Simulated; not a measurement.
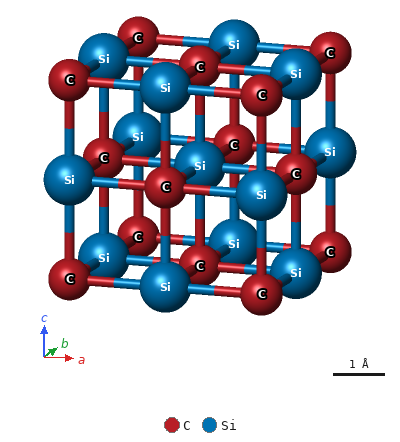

Fig. 1: The input geometry (ball-and-stick view of the cell 4 times as large as that of the calculation, set on its symmetry axes, seen slightly off an axis). An atom can appear more than once, as a periodic image. Near neighbours in the periodic cell (some may lie outside the picture): C has 6 Si at 2.00 Å; Si has 6 C at 2.00 Å.

## SiC: elastic-constant calculation (part 1 of 2)

System: SiC (2 atoms in the cell).
Method: DFT PBE0, scalar-relativistic, plane waves, PAW, no spin polarisation.

It belongs to a series of runs on one base structure; here: elastic constants, atoms relaxed.

**The input**
```yaml
crystal:
  lattice:
    - [0.0, 2.0026, 2.0026]
    - [2.0026, 0.0, 2.0026]
    - [2.0026, 2.0026, 0.0]
  atoms:
    - { symbol: C, position: [0.0, 0.0, 0.0] }
    - { symbol: Si, position: [0.5, 0.5, 0.5] }
basis:
  ecutwfc: 420
kpoints:
  mp_grid: { grid: [8, 8, 8] }
hamiltonian:
  xc: pbe0
scf:
  occupations: { method: fixed }
output:
  forces: true
  stress: true
  eigenvalues: true
elastic:
  mode: relaxed_ion
  stencil: two_point
```

Launch command:
```bash
dft run input.yaml --threads 4 --pin off --max-ram 12288MiB --backend cpu --events-out ev --progress --plain --runs-dir out
```

**Output**
```
Engine: dft, aarch64-unknown-linux-gnu
Pseudopotentials: kind: paw
Pseudopotential: C, paw, valence charge 4, recommended cutoff 420 eV (normal), C.paw
Pseudopotential: Si, paw, valence charge 4, recommended cutoff 420 eV (normal), Si.paw
Functional definition: PBE0
  parameter a = 0.25
  parameter kappa = 0.804
  parameter beta = 0.06672455060314922
  exchange = (1 - a)*pbe_x(kappa = kappa, mu = beta*pi^2/3) + a*exact_x
  correlation = pbe_c(beta = beta)
davidson cushion auto → on  (no smearing: the cushion is to keep the highest requested band from converging to the state above it; pin scf.eigensolver.cushion to override)
Crystal: 2 atoms, lattice volume = 16.062 Å³
Basis set: ecut = 420 eV, 331 PW (Γ), exchange–correlation on 40×40×40 points (8 copies of the dense FFT grid, shifted against one another)
Bands: 8, of which v1, the nominal top of the filled ones, is band 4 counted from 1 (3 counted from 0)
Symmetry: 48 space group operations
Space group: Fm-3m (ITA 225), of the structure as read, at distance tolerance 2.5e-5 Å
k-points: 29 of 512
Non-local potential: C, projectors of the file, l = 0: 2, l = 1: 2, l = 2: 1
Non-local potential: Si, projectors of the file, l = 0: 2, l = 1: 2, l = 2: 2
PAW form: soft (Blöchl's): semilocal exchange-correlation on the pseudo side does not see the compensation charge
PAW frozen core: C, regenerated for the run's functional, and the local potential with it (the file was generated under x = pbe(κ = 0.804, μ = 0.2195149727645171), c = pbe(β = 0.06672455060314922))
PAW frozen core: Si, regenerated for the run's functional, and the local potential with it (the file was generated under x = pbe(κ = 0.804, μ = 0.2195149727645171), c = pbe(β = 0.06672455060314922))
PAW one-centre angular grid: C, 110 points (default); XC on 64 Gauss nodes
PAW one-centre angular grid: Si, 110 points (default); XC on 64 Gauss nodes
Initial density: superposition of atomic densities (neutral atoms: chi_scale 0, normalization atom), corrected by the library's trained network
Initial wavefunctions: pseudopotential atomic-orbital guess
Functional: x = pbe(κ = 0.804, μ = 0.2195149727645171), c = pbe(β = 0.06672455060314922), warm-up for x = 0.75 pbe(κ = 0.804, μ = 0.2195149727645171) + 0.25 exact, c = pbe(β = 0.06672455060314922)
SCF iter   1: F=—  HF=-885.660950 eV  |F-HF|=—  |Δ(HF+E_count)|=         —  Δρ=1.18e-2  dr2=2.52e-2  ethr=1.77e-3  ⟨swp⟩=6.4  Hψ=1177  notcnv=0
preconditioner: auto → none  [insulator: Δε(μ)=0.174 eV  Ē_g=15.454 eV  n_scr=0 (ndim 8)  ℏωp=26.2 eV  f_vac=0.000]
iter 2 solved again at ethr=8.06e-6 eV; its pass at ethr=3.14e-4 eV (dr2=6.45e-4 eV) is discarded
SCF iter   2: F=—  HF=-885.652723 eV  |F-HF|=—  |Δ(HF+E_count)|=   8.23e-3  Δρ=2.52e-3  dr2=6.44e-4  ethr=8.06e-6  ⟨swp⟩=2.5  Hψ=1233  notcnv=0
SCF iter   3: F=—  HF=-885.652601 eV  |F-HF|=—  |Δ(HF+E_count)|=   1.22e-4  Δρ=8.75e-4  dr2=4.75e-5  ethr=8.06e-6  ⟨swp⟩=2.0  Hψ=581  notcnv=0
SCF iter   4: F=—  HF=-885.652632 eV  |F-HF|=—  |Δ(HF+E_count)|=   3.08e-5  Δρ=5.31e-5  dr2=2.97e-7  ethr=5.94e-7  ⟨swp⟩=3.0  Hψ=682  notcnv=0
SCF iter   5: F=—  HF=-885.652632 eV  |F-HF|=—  |Δ(HF+E_count)|=   1.62e-7  Δρ=5.17e-6  dr2=3.45e-9  ethr=3.71e-9  ⟨swp⟩=3.0  Hψ=702  notcnv=0
SCF iter   6: F=—  HF=-885.652632 eV  |F-HF|=—  |Δ(HF+E_count)|=  5.82e-10  Δρ=6.54e-7  dr2=3.11e-11  ethr=4.31e-11  ⟨swp⟩=3.2  Hψ=716  notcnv=0
SCF iter   7: F=—  HF=-885.652632 eV  |F-HF|=—  |Δ(HF+E_count)|=  2.96e-11  Δρ=3.39e-8  dr2=1.17e-13  ethr=1.00e-12  ⟨swp⟩=2.8  Hψ=629  notcnv=0
SCF iter   8: F=-885.652632 eV  HF=-885.652632 eV  |F-HF|=5.68e-13  |Δ(HF+E_count)|=  1.14e-13  Δρ=5.35e-9  dr2=2.20e-15  ethr=1.00e-12  ⟨swp⟩=2.0  Hψ=580  notcnv=0
SCF 1 converged in 8 iterations: F = -885.652632 eV  dr2 = 2.20e-15
  greatest PAW one-centre occupation: 0.645 electrons in one spin orbital (limit 2), on the C atom at site 0 (counted from 0), in its partial waves of l = 0
Initial density: handed on by an earlier stage of this run
Initial wavefunctions: those handed on with the density
Functional: x = 0.75 pbe(κ = 0.804, μ = 0.2195149727645171) + 0.25 exact, c = pbe(β = 0.06672455060314922)
Frozen-core exchange: fock
iter 1 solved again at ethr=6.75e-5 eV; its pass at ethr=1.00e-1 eV (dr2=5.40e-3 eV) is discarded
SCF iter   1: F=—  HF=-886.454481 eV  |F-HF|=—  |Δ(HF+E_count)|=         —  Δρ=6.67e-3  dr2=5.57e-3  ethr=6.75e-5  ⟨swp⟩=4.1  Hψ=1347  notcnv=0
preconditioner: auto → none  [insulator: Δε(μ)=0.617 eV  Ē_g=18.228 eV  n_scr=0 (ndim 8)  ℏωp=26.2 eV  f_vac=0.000]
SCF iter   2: F=—  HF=-886.452056 eV  |F-HF|=—  |Δ(HF+E_count)|=   2.42e-3  Δρ=3.06e-3  dr2=1.34e-3  ethr=6.33e-5  ⟨swp⟩=2.0  Hψ=580  notcnv=0
SCF iter   3: F=—  HF=-886.455262 eV  |F-HF|=—  |Δ(HF+E_count)|=   3.21e-3  Δρ=1.30e-3  dr2=3.36e-4  ethr=1.01e-5  ⟨swp⟩=2.7  Hψ=607  notcnv=0
SCF iter   4: F=—  HF=-886.455138 eV  |F-HF|=—  |Δ(HF+E_count)|=   1.25e-4  Δρ=1.90e-4  dr2=1.33e-5  ethr=3.75e-6  ⟨swp⟩=3.0  Hψ=691  notcnv=0
SCF iter   5: F=—  HF=-886.455178 eV  |F-HF|=—  |Δ(HF+E_count)|=   4.02e-5  Δρ=1.20e-4  dr2=2.83e-6  ethr=7.68e-8  ⟨swp⟩=3.1  Hψ=701  notcnv=0
SCF iter   6: F=-886.455177 eV  HF=-886.455177 eV  |F-HF|=2.88e-8  |Δ(HF+E_count)|=   7.30e-7  Δρ=2.30e-5  dr2=6.38e-7  ethr=2.80e-8  ⟨swp⟩=2.1  Hψ=582  notcnv=0
SCF 2 stopped early in 6 iterations: F = -886.455177 eV  dr2 = 6.38e-7
[... from here on the iterations of each SCF are left out, up to the last one ...]
  Residual-converged pass: ⟨swp⟩=3.1  Hψ=586  notcnv=0  max |occ|·‖R‖ = 6.0e-6 eV (tolerance 6.7e-6 eV)  dr2=6.37e-7  dr2_onsite=2.34e-9  max |Δocc| = 0.0e0
hybrid outer 1: dexx = +3.778e-3 eV, tail = 3.44e-6 eV
Frozen-core exchange: fock
preconditioner: auto → none  [insulator: Δε(μ)=0.624 eV  Ē_g=18.222 eV  n_scr=0 (ndim 8)  ℏωp=26.2 eV  f_vac=0.000]
SCF 3 stopped early in 6 iterations: F = -886.455195 eV  dr2 = 1.61e-12
  Residual-converged pass: ⟨swp⟩=4.0  Hψ=671  notcnv=0  max |occ|·‖R‖ = 9.3e-9 eV (tolerance 1.0e-8 eV)  dr2=1.62e-12  dr2_onsite=3.28e-15  max |Δocc| = 0.0e0
hybrid outer 2: dexx = +5.198e-8 eV, tail = 1.00e-9 eV, Δε = 1.64e-3 eV (about 3.14e-5 eV left of the loop's levels), ΔF = 1.81e-31 eV/Å (tail 5.02e-32)
Frozen-core exchange: fock
preconditioner: auto → none  [insulator: Δε(μ)=0.623 eV  Ē_g=18.222 eV  n_scr=0 (ndim 8)  ℏωp=26.2 eV  f_vac=0.000]
SCF 4 converged in 4 iterations: F = -886.455195 eV  dr2 = 4.44e-15
  Residual-converged pass: ⟨swp⟩=3.2  Hψ=577  notcnv=0  max |occ|·‖R‖ = 9.7e-9 eV (tolerance 1.0e-8 eV)  dr2=3.80e-15  dr2_onsite=5.07e-16  max |Δocc| = 0.0e0
hybrid outer 3: dexx = +2.260e-11 eV, tail = 5.20e-13 eV, Δε = 1.51e-5 eV (about 3.56e-7 eV left of the loop's levels), ΔF = 2.63e-31 eV/Å (tail inf)
Crystal: 2 atoms, lattice volume = 16.030 Å³
Symmetry: 16 space group operations
k-points: 59 of 512
Initial wavefunctions: pseudopotential atomic-orbital guess (no wavefunctions were taken with the density)
preconditioner: auto → none  [insulator: Δε(μ)=0.294 eV  Ē_g=15.425 eV  n_scr=0 (ndim 8)  ℏωp=26.2 eV  f_vac=0.000]
SCF 5 converged in 8 iterations: F = -885.650778 eV  dr2 = 4.07e-14
Frozen-core exchange: fock
preconditioner: auto → none  [insulator: Δε(μ)=0.600 eV  Ē_g=18.254 eV  n_scr=0 (ndim 8)  ℏωp=26.2 eV  f_vac=0.000]
SCF 6 stopped early in 6 iterations: F = -886.455152 eV  dr2 = 5.44e-7
  Residual-converged pass: ⟨swp⟩=3.1  Hψ=1186  notcnv=0  max |occ|·‖R‖ = 6.6e-6 eV (tolerance 6.7e-6 eV)  dr2=5.43e-7  dr2_onsite=1.88e-9  max |Δocc| = 0.0e0
hybrid outer 1: dexx = +3.767e-3 eV, tail = 3.31e-6 eV
Frozen-core exchange: fock
preconditioner: auto → none  [insulator: Δε(μ)=0.603 eV  Ē_g=18.247 eV  n_scr=0 (ndim 8)  ℏωp=26.2 eV  f_vac=0.000]
SCF 7 stopped early in 6 iterations: F = -886.455170 eV  dr2 = 1.29e-12
  Residual-converged pass: ⟨swp⟩=4.0  Hψ=1376  notcnv=0  max |occ|·‖R‖ = 9.8e-9 eV (tolerance 1.0e-8 eV)  dr2=1.30e-12  dr2_onsite=2.68e-15  max |Δocc| = 0.0e0
hybrid outer 2: dexx = +4.879e-8 eV, tail = 1.01e-9 eV, Δε = 1.63e-3 eV (about 3.16e-5 eV left of the loop's levels), ΔF = 7.40e-32 eV/Å (tail 2.07e-32)
Frozen-core exchange: fock
SCF 8 converged in 4 iterations: F = -886.455170 eV  dr2 = 4.99e-15
  Residual-converged pass: ⟨swp⟩=3.2  Hψ=1173  notcnv=0  max |occ|·‖R‖ = 9.9e-9 eV (tolerance 1.0e-8 eV)  dr2=4.41e-15  dr2_onsite=6.90e-16  max |Δocc| = 0.0e0
hybrid outer 3: dexx = +2.278e-11 eV, tail = 5.29e-13 eV, Δε = 1.49e-5 eV (about 3.51e-7 eV left of the loop's levels), ΔF = 1.58e-30 eV/Å (tail inf)
Crystal: 2 atoms, lattice volume = 16.095 Å³
preconditioner: auto → none  [insulator: Δε(μ)=0.297 eV  Ē_g=15.378 eV  n_scr=0 (ndim 8)  ℏωp=26.2 eV  f_vac=0.000]
SCF 9 converged in 8 iterations: F = -885.654282 eV  dr2 = 8.19e-14
Frozen-core exchange: fock
preconditioner: auto → none  [insulator: Δε(μ)=0.582 eV  Ē_g=18.203 eV  n_scr=0 (ndim 8)  ℏωp=26.2 eV  f_vac=0.000]
SCF 10 stopped early in 6 iterations: F = -886.454995 eV  dr2 = 5.57e-7
  Residual-converged pass: ⟨swp⟩=3.1  Hψ=1185  notcnv=0  max |occ|·‖R‖ = 6.6e-6 eV (tolerance 6.7e-6 eV)  dr2=5.57e-7  dr2_onsite=1.92e-9  max |Δocc| = 0.0e0
hybrid outer 1: dexx = +3.792e-3 eV, tail = 3.33e-6 eV
Frozen-core exchange: fock
preconditioner: auto → none  [insulator: Δε(μ)=0.586 eV  Ē_g=18.196 eV  n_scr=0 (ndim 8)  ℏωp=26.2 eV  f_vac=0.000]
SCF 11 stopped early in 6 iterations: F = -886.455012 eV  dr2 = 1.34e-12
  Residual-converged pass: ⟨swp⟩=4.0  Hψ=1379  notcnv=0  max |occ|·‖R‖ = 9.9e-9 eV (tolerance 1.0e-8 eV)  dr2=1.35e-12  dr2_onsite=2.64e-15  max |Δocc| = 0.0e0
hybrid outer 2: dexx = +4.932e-8 eV, tail = 1.01e-9 eV, Δε = 1.66e-3 eV (about 3.20e-5 eV left of the loop's levels), ΔF = 1.18e-30 eV/Å (tail 3.31e-31)
Frozen-core exchange: fock
preconditioner: auto → none  [insulator: Δε(μ)=0.585 eV  Ē_g=18.196 eV  n_scr=0 (ndim 8)  ℏωp=26.2 eV  f_vac=0.000]
SCF 12 converged in 4 iterations: F = -886.455012 eV  dr2 = 4.83e-15
  Residual-converged pass: ⟨swp⟩=3.2  Hψ=1176  notcnv=0  max |occ|·‖R‖ = 9.7e-9 eV (tolerance 1.0e-8 eV)  dr2=4.23e-15  dr2_onsite=6.34e-16  max |Δocc| = 0.0e0
hybrid outer 3: dexx = +2.271e-11 eV, tail = 5.26e-13 eV, Δε = 1.52e-5 eV (about 3.57e-7 eV left of the loop's levels), ΔF = 7.89e-31 eV/Å (tail inf)
Symmetry: 8 space group operations
k-points: 95 of 512
preconditioner: auto → none  [insulator: Δε(μ)=0.290 eV  Ē_g=15.402 eV  n_scr=0 (ndim 8)  ℏωp=26.2 eV  f_vac=0.000]
SCF 13 converged in 9 iterations: F = -885.652569 eV  dr2 = 7.41e-16
Frozen-core exchange: fock
preconditioner: auto → none  [insulator: Δε(μ)=0.601 eV  Ē_g=18.228 eV  n_scr=0 (ndim 8)  ℏωp=26.2 eV  f_vac=0.000]
SCF 14 stopped early in 6 iterations: F = -886.455106 eV  dr2 = 5.51e-7
  Residual-converged pass: ⟨swp⟩=3.1  Hψ=1908  notcnv=0  max |occ|·‖R‖ = 6.6e-6 eV (tolerance 6.7e-6 eV)  dr2=5.50e-7  dr2_onsite=1.89e-9  max |Δocc| = 0.0e0
hybrid outer 1: dexx = +3.779e-3 eV, tail = 3.33e-6 eV
Frozen-core exchange: fock
preconditioner: auto → none  [insulator: Δε(μ)=0.605 eV  Ē_g=18.222 eV  n_scr=0 (ndim 8)  ℏωp=26.2 eV  f_vac=0.000]
SCF 15 stopped early in 6 iterations: F = -886.455124 eV  dr2 = 1.31e-12
  Residual-converged pass: ⟨swp⟩=4.0  Hψ=2220  notcnv=0  max |occ|·‖R‖ = 9.9e-9 eV (tolerance 1.0e-8 eV)  dr2=1.32e-12  dr2_onsite=2.65e-15  max |Δocc| = 0.0e0
hybrid outer 2: dexx = +4.913e-8 eV, tail = 1.01e-9 eV, Δε = 1.65e-3 eV (about 3.20e-5 eV left of the loop's levels), ΔF = 5.92e-31 eV/Å (tail 1.66e-31)
Frozen-core exchange: fock
preconditioner: auto → none  [insulator: Δε(μ)=0.605 eV  Ē_g=18.221 eV  n_scr=0 (ndim 8)  ℏωp=26.2 eV  f_vac=0.000]
SCF 16 converged in 4 iterations: F = -886.455124 eV  dr2 = 4.98e-15
  Residual-converged pass: ⟨swp⟩=3.1  Hψ=1890  notcnv=0  max |occ|·‖R‖ = 1.0e-8 eV (tolerance 1.0e-8 eV)  dr2=4.39e-15  dr2_onsite=6.61e-16  max |Δocc| = 0.0e0
hybrid outer 3: dexx = +2.280e-11 eV, tail = 5.30e-13 eV, Δε = 1.51e-5 eV (about 3.56e-7 eV left of the loop's levels), ΔF = 4.93e-31 eV/Å (tail inf)
SCF 17 converged in 9 iterations: F = -885.652569 eV  dr2 = 7.20e-16
Frozen-core exchange: fock
SCF 18 stopped early in 6 iterations: F = -886.455106 eV  dr2 = 5.51e-7
  Residual-converged pass: ⟨swp⟩=3.1  Hψ=1908  notcnv=0  max |occ|·‖R‖ = 6.6e-6 eV (tolerance 6.7e-6 eV)  dr2=5.50e-7  dr2_onsite=1.89e-9  max |Δocc| = 0.0e0
hybrid outer 1: dexx = +3.779e-3 eV, tail = 3.33e-6 eV
Frozen-core exchange: fock
SCF 19 stopped early in 6 iterations: F = -886.455124 eV  dr2 = 1.31e-12
  Residual-converged pass: ⟨swp⟩=4.0  Hψ=2220  notcnv=0  max |occ|·‖R‖ = 9.9e-9 eV (tolerance 1.0e-8 eV)  dr2=1.32e-12  dr2_onsite=2.64e-15  max |Δocc| = 0.0e0
hybrid outer 2: dexx = +4.913e-8 eV, tail = 1.01e-9 eV, Δε = 1.65e-3 eV (about 3.20e-5 eV left of the loop's levels), ΔF = 1.18e-30 eV/Å (tail 3.32e-31)
Frozen-core exchange: fock
SCF iter   1: F=—  HF=-886.455124 eV  |F-HF|=—  |Δ(HF+E_count)|=         —  Δρ=1.36e-6  dr2=2.06e-10  ethr=6.31e-11  ⟨swp⟩=3.1  Hψ=2133  notcnv=0
SCF iter   2: F=—  HF=-886.455124 eV  |F-HF|=—  |Δ(HF+E_count)|=  6.24e-11  Δρ=1.13e-7  dr2=9.04e-13  ethr=2.20e-12  ⟨swp⟩=3.0  Hψ=2069  notcnv=0
SCF iter   3: F=—  HF=-886.455124 eV  |F-HF|=—  |Δ(HF+E_count)|=  1.13e-11  Δρ=7.11e-8  dr2=5.73e-13  ethr=1.00e-12  ⟨swp⟩=2.7  Hψ=1975  notcnv=0
SCF iter   4: F=-886.455124 eV  HF=-886.455124 eV  |F-HF|=0.00e0  |Δ(HF+E_count)|=  2.27e-13  Δρ=8.23e-9  dr2=4.99e-15  ethr=1.00e-12  ⟨swp⟩=2.0  Hψ=1900  notcnv=0
SCF 20 converged in 4 iterations: F = -886.455124 eV  dr2 = 4.99e-15
  Residual-converged pass: ⟨swp⟩=3.1  Hψ=1890  notcnv=0  max |occ|·‖R‖ = 1.0e-8 eV (tolerance 1.0e-8 eV)  dr2=4.41e-15  dr2_onsite=6.63e-16  max |Δocc| = 0.0e0
```

The PBE0 elastic-constant run behind this (2 atoms in its input) needed 28 s (wall time) on 4 threads of Arm Neoverse V2, with a peak memory of 0.99 GiB. The host was shared, and the program was a development build.
